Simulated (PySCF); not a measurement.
# Frequency calculation of CH₆B₂O

CH₆B₂O, SMILES BB(C)O, computed with HF/6-31G, RHF (PySCF 2.14.0).

The geometry was optimised with HF/6-31G saddle symmetrised. Figures and captions count atoms from 1; the log counts them from 0 in places.

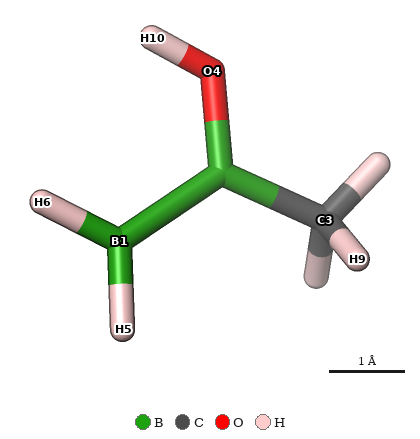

**Figure 1.** The input geometry (stick view, seen at a tilt; atoms are numbered from 1 in the order of the input).

### Input (job.py)
```python
from pyscf import gto, symm
from pyscf.hessian import thermo

mol = gto.Mole()
mol.atom = 'mol.xyz'
mol.charge = 0
mol.verbose = 3
mol.max_memory = 1860
mol.cart = True
mol.basis = '6-31g'
mol.build()

myscf = mol.RHF()
myscf = myscf.density_fit(auxbasis='def2-universal-jkfit')
myscf.kernel()

e_tot = myscf.e_tot
print('E = %.10f Eh' % e_tot)
hess = myscf.Hessian().kernel()
modes = thermo.harmonic_analysis(mol, hess)
thermo.dump_normal_mode(mol, modes)
symm.geom.TOLERANCE = 1e-3  # for the symmetry number
th = thermo.thermo(myscf, modes['freq_au'], 800, 101325)
thermo.dump_thermo(mol, th)
```

### File mol.xyz
```
10
CH6B2O
B     -1.615340     0.720600    -0.029163
B     -0.023845     0.002191     0.010089
C      0.438871    -1.062261     1.073488
O      0.908943     0.372357    -0.940268
H     -2.461226     0.443366     0.761314
H     -1.917167     1.525783    -0.859833
H     -0.203988    -1.941354     1.043908
H      1.463769    -1.378814     0.919518
H      0.347492    -0.663111     2.083205
H      0.695135     1.009042    -1.610089
```

Machine: 1 thread of Intel Xeon @ 2.50GHz (Skylake/Cascade Lake), 189 GiB of memory available, shared host.

Launch command:
```bash
OMP_NUM_THREADS=1 python job.py
```

### What the program printed
```
converged SCF energy = -165.540321376427
E = -165.5403213764 Eh
Mode                                 0                   1                   2
Irrep
Freq [cm^-1]                     -198.8990             73.1921            265.0559
Reduced mass [au]                   1.0446              1.0526              2.0707
Force const [Dyne/A]               -0.0243              0.0033              0.0857
Char temp [K]                       0.0000            105.3071            381.3565
Normal mode                   x     y     z       x     y     z       x     y     z
       0   B                 0.00  0.00  0.00    0.01  0.03  0.02   -0.01 -0.07  0.10
       1   B                 0.00  0.00  0.00    0.01  0.02  0.01    0.04  0.04 -0.07
       2   C                 0.01  0.03  0.02    0.00  0.01  0.01   -0.10  0.05 -0.01
       3   O                -0.01 -0.03 -0.02   -0.01 -0.03 -0.02    0.09 -0.00 -0.04
       4   H                -0.21 -0.50 -0.40    0.04  0.08  0.07    0.17 -0.26  0.23
       5   H                 0.22  0.51  0.42   -0.01 -0.02 -0.02   -0.28 -0.06  0.22
       6   H                 0.04  0.01 -0.01    0.32 -0.21 -0.44   -0.19  0.11 -0.03
       7   H                 0.02  0.06  0.05    0.16  0.37  0.30   -0.12 -0.05  0.13
       8   H                -0.03  0.01  0.02   -0.52 -0.25  0.06   -0.19  0.11 -0.03
       9   H                -0.01 -0.01 -0.01   -0.03 -0.06 -0.05    0.14 -0.01 -0.06
Mode                                 3                   4                   5
Irrep
Freq [cm^-1]                      393.0313            399.1860            685.7708
Reduced mass [au]                   2.7783              2.3330              3.9870
Force const [Dyne/A]                0.2529              0.2190              1.1047
Char temp [K]                     565.4845            574.3398            986.6715
Normal mode                   x     y     z       x     y     z       x     y     z
       0   B                 0.12 -0.04 -0.01    0.01  0.02  0.02   -0.16  0.08 -0.02
       1   B                 0.08 -0.04  0.01   -0.07 -0.17 -0.14    0.05 -0.01 -0.01
       2   C                -0.05 -0.04  0.08    0.01  0.01  0.01    0.05 -0.10  0.10
       3   O                -0.07  0.09 -0.08    0.02  0.04  0.03    0.06  0.03 -0.07
       4   H                 0.05  0.03 -0.06    0.08  0.17  0.14   -0.15  0.06  0.00
       5   H                 0.22 -0.05 -0.06    0.08  0.18  0.14   -0.24  0.09  0.01
       6   H                -0.16  0.04  0.04    0.17 -0.11  0.23    0.02 -0.08  0.09
       7   H                -0.07 -0.18  0.26    0.07  0.17  0.14    0.04 -0.16  0.18
       8   H                -0.16  0.03  0.04   -0.10  0.27 -0.10    0.01 -0.08  0.09
       9   H                -0.27  0.11  0.00    0.04  0.11  0.09    0.01  0.04 -0.06
Mode                                 6                   7                   8
Irrep
Freq [cm^-1]                      699.5973            787.2711            907.5955
Reduced mass [au]                   1.1311              1.4278              1.2856
Force const [Dyne/A]                0.3262              0.5214              0.6239
Char temp [K]                    1006.5648           1132.7078           1305.8279
Normal mode                   x     y     z       x     y     z       x     y     z
       0   B                 0.00  0.01  0.01   -0.08 -0.06  0.11    0.03  0.06  0.05
       1   B                 0.01  0.03  0.02    0.02 -0.01  0.00    0.02  0.04  0.03
       2   C                -0.00 -0.01 -0.00    0.01  0.04 -0.05   -0.03 -0.07 -0.06
       3   O                -0.02 -0.06 -0.05    0.04 -0.00 -0.02    0.00  0.01  0.01
       4   H                -0.03 -0.08 -0.06   -0.46  0.33 -0.17   -0.11 -0.26 -0.21
       5   H                -0.05 -0.11 -0.09    0.46 -0.09 -0.13   -0.10 -0.24 -0.19
       6   H                 0.06 -0.05  0.09   -0.10  0.11 -0.07    0.17 -0.21  0.36
       7   H                 0.03  0.06  0.05   -0.01 -0.07  0.09    0.06  0.15  0.12
       8   H                -0.03  0.11 -0.05   -0.11  0.10 -0.08   -0.10  0.38 -0.23
       9   H                 0.28  0.66  0.54    0.10 -0.01 -0.04   -0.08 -0.20 -0.16
Mode                                 9                  10                  11
Irrep
Freq [cm^-1]                      954.8292           1032.0173           1057.6258
Reduced mass [au]                   1.6790              1.3954              1.6805
Force const [Dyne/A]                0.9019              0.8756              1.1075
Char temp [K]                    1373.7867           1484.8431           1521.6881
Normal mode                   x     y     z       x     y     z       x     y     z
       0   B                -0.04  0.05 -0.04   -0.03  0.01  0.01    0.04  0.10  0.08
       1   B                 0.08 -0.05  0.02    0.06 -0.06  0.05   -0.04 -0.10 -0.08
       2   C                 0.08  0.03 -0.08   -0.07  0.04 -0.02    0.02  0.05  0.04
       3   O                -0.04 -0.04  0.06    0.08 -0.01 -0.02    0.01  0.01  0.01
       4   H                 0.04 -0.04  0.03   -0.06  0.04 -0.01   -0.14 -0.33 -0.27
       5   H                -0.22  0.06  0.04   -0.04  0.01  0.01   -0.14 -0.33 -0.27
       6   H                -0.22  0.25 -0.14    0.08 -0.06 -0.01   -0.08  0.12 -0.22
       7   H                 0.04 -0.27  0.31   -0.05  0.24 -0.26   -0.04 -0.09 -0.08
       8   H                -0.23  0.21 -0.18    0.10 -0.03  0.02    0.04 -0.22  0.14
       9   H                -0.23 -0.02  0.14   -0.68  0.07  0.27    0.01  0.02  0.01
Mode                                12                  13                  14
Irrep
Freq [cm^-1]                     1262.3230           1338.4378           1376.7363
Reduced mass [au]                   1.8845              1.4686              3.9373
Force const [Dyne/A]                1.7692              1.5500              4.3969
Char temp [K]                    1816.2018           1925.7139           1980.8171
Normal mode                   x     y     z       x     y     z       x     y     z
       0   B                -0.01 -0.00  0.01    0.09 -0.05  0.02    0.06 -0.01 -0.02
       1   B                -0.16  0.10 -0.04   -0.04  0.09 -0.09   -0.14 -0.08  0.17
       2   C                 0.06 -0.03  0.00    0.02 -0.02  0.01    0.03  0.00 -0.02
       3   O                 0.07 -0.02 -0.01    0.00 -0.02  0.02    0.06  0.03 -0.07
       4   H                 0.19 -0.19  0.13   -0.33  0.37 -0.28   -0.05  0.09 -0.09
       5   H                 0.33 -0.04 -0.13   -0.43 -0.01  0.23   -0.25  0.00  0.13
       6   H                -0.04  0.03  0.05    0.03 -0.04  0.06   -0.13  0.12 -0.03
       7   H                 0.04 -0.19  0.22    0.01 -0.10  0.11    0.02  0.01 -0.02
       8   H                -0.07 -0.03  0.01    0.02 -0.07  0.04   -0.15  0.08 -0.07
       9   H                -0.38  0.04  0.15   -0.21  0.00  0.10    0.10  0.03 -0.10
Mode                                15                  16                  17
Irrep
Freq [cm^-1]                     1515.9604           1613.7049           1618.5648
Reduced mass [au]                   1.3350              1.0622              1.0570
Force const [Dyne/A]                1.8076              1.6297              1.6315
Char temp [K]                    2181.1294           2321.7620           2328.7544
Normal mode                   x     y     z       x     y     z       x     y     z
       0   B                 0.00 -0.00  0.00    0.00 -0.00 -0.00   -0.00 -0.00 -0.00
       1   B                -0.01  0.04 -0.04   -0.03 -0.01  0.03    0.00  0.01  0.01
       2   C                 0.03 -0.09  0.10   -0.05  0.02  0.01    0.02  0.05  0.04
       3   O                -0.00 -0.01  0.01    0.01  0.00 -0.01   -0.00  0.00  0.00
       4   H                -0.01  0.01 -0.01    0.00  0.00 -0.01    0.00  0.00  0.00
       5   H                 0.02 -0.01 -0.00   -0.02 -0.00  0.01    0.00  0.01  0.01
       6   H                -0.25  0.15 -0.42    0.30 -0.21 -0.51    0.38 -0.24 -0.00
       7   H                 0.06  0.27 -0.37   -0.07 -0.24  0.31   -0.23 -0.53 -0.44
       8   H                -0.11  0.47 -0.15    0.51  0.34 -0.08   -0.44  0.14 -0.06
       9   H                -0.05  0.00  0.03    0.01  0.00 -0.01   -0.00 -0.00 -0.00
Mode                                18                  19                  20
Irrep
Freq [cm^-1]                     2656.3274           2730.9045           3154.6880
Reduced mass [au]                   1.0632              1.1192              1.0406
Force const [Dyne/A]                4.4199              4.9178              6.1016
Char temp [K]                    3821.8637           3929.1635           4538.8936
Normal mode                   x     y     z       x     y     z       x     y     z
       0   B                 0.05 -0.04  0.03    0.05  0.04 -0.08   -0.00 -0.00  0.00
       1   B                -0.01  0.00  0.00   -0.00  0.00 -0.00   -0.00  0.00 -0.00
       2   C                 0.00 -0.00 -0.00    0.00 -0.00  0.00   -0.01 -0.03  0.04
       3   O                 0.00 -0.00 -0.00   -0.00 -0.00  0.00    0.00 -0.00  0.00
       4   H                -0.31 -0.12  0.31   -0.60 -0.19  0.55    0.00  0.00 -0.00
       5   H                -0.21  0.57 -0.60    0.12 -0.29  0.29    0.00 -0.00  0.00
       6   H                 0.00  0.00 -0.00    0.00  0.00 -0.00    0.38  0.51  0.03
       7   H                -0.00 -0.00  0.00    0.00 -0.00  0.00   -0.34  0.09  0.07
       8   H                 0.00  0.00 -0.00    0.00 -0.00 -0.00    0.05 -0.25 -0.60
       9   H                -0.00  0.00 -0.00   -0.01  0.00  0.00   -0.00  0.00 -0.00
Mode                                21                  22                  23
Irrep
Freq [cm^-1]                     3202.8796           3266.2325           4064.2753
Reduced mass [au]                   1.0937              1.0964              1.0671
Force const [Dyne/A]                6.6105              6.8912             10.3851
Char temp [K]                    4608.2306           4699.3814           5847.5872
Normal mode                   x     y     z       x     y     z       x     y     z
       0   B                 0.00  0.00  0.00    0.00 -0.00  0.00   -0.00  0.00 -0.00
       1   B                -0.00 -0.00 -0.00   -0.00 -0.00  0.00    0.00 -0.00 -0.00
       2   C                -0.03 -0.06 -0.05   -0.08  0.01  0.03   -0.00  0.00 -0.00
       3   O                -0.00 -0.00 -0.00    0.00 -0.00 -0.00    0.01 -0.04  0.04
       4   H                 0.00  0.00  0.00    0.00 -0.00  0.00    0.00 -0.00 -0.00
       5   H                -0.00 -0.00 -0.00   -0.00  0.00 -0.00   -0.00 -0.00  0.00
       6   H                 0.40  0.55  0.00    0.13  0.20  0.01   -0.00 -0.00  0.00
       7   H                -0.02 -0.02 -0.01    0.84 -0.26 -0.13   -0.00  0.00 -0.00
       8   H                -0.07  0.23  0.62   -0.00 -0.09 -0.22   -0.00 -0.00  0.00
       9   H                -0.00 -0.00 -0.00    0.00  0.00 -0.00   -0.20  0.65 -0.69
temperature 800.0000 [K]
pressure 101325.00 [Pa]
Rotational constants [GHz] 8.80740 7.23165 4.06831
Symmetry number 1
Zero-point energy (ZPE) 0.07986 [Eh]   209682.681 [J/mol]
                           tot       elec      trans        rot        vib
Entropy [J/mol/K]       411.167      0.000    179.393    115.369    116.405
Cv [J/mol/K]            139.872      0.000     12.472     12.472    114.928
Cp [J/mol/K]            148.186      0.000     20.786     12.472    114.928
Internal energy [J/mol]                      9977.352   9977.352 258825.771
Internal energy [Eh]   -165.43414  -165.54032
Enthalpy [J/mol]                            16628.920   9977.352 258825.771
Enthalpy [Eh]          -165.43161
Gibbs free energy [J/mol]                  -126885.546 -82317.848 165701.529
Gibbs free energy [Eh] -165.55689
```

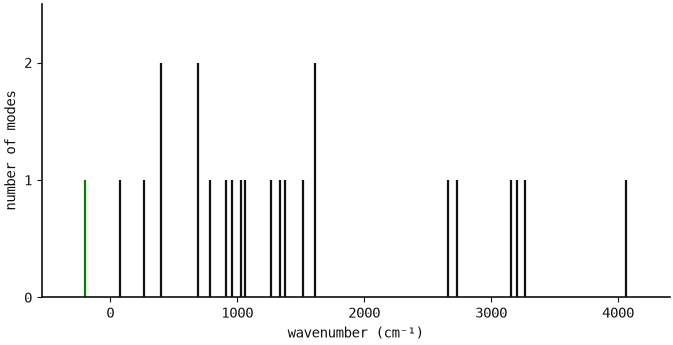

**Figure 2.** Harmonic vibrational wavenumbers from the force constants; neighbouring modes closer than 19 cm⁻¹ are counted in one stick, and imaginary ones are drawn at negative wavenumbers. 24 modes from 199i to 4064 cm⁻¹, 1 imaginary beyond 8i (199i cm⁻¹): a first-order saddle point, if the geometry is stationary.

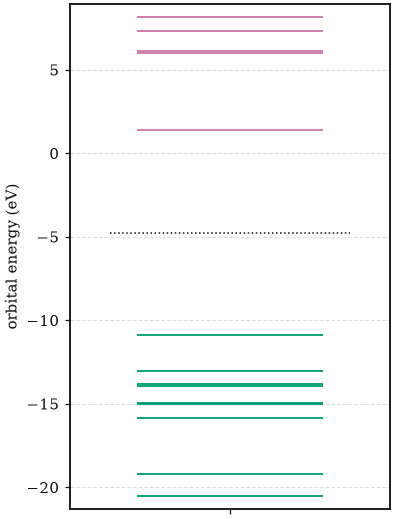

**Figure 3.** Orbital energies near the frontier; the dotted line parts filled from empty levels, and levels within 0.02 eV of each other stand side by side. Highest filled −10.89 eV, lowest empty 1.39 eV, 12.28 eV apart.

### Summary

```csv
quantity,value
outcome,converged
total energy,−165.540321 hartree
basis functions,48
HOMO,−10.89 eV
LUMO,1.39 eV
zero-point energy,0.079864 hartree
dipole moment,1.43 D
"wavenumbers, lowest and highest",199i and 4064 cm⁻¹
wall time,20 s
peak memory,0.31 GiB
```
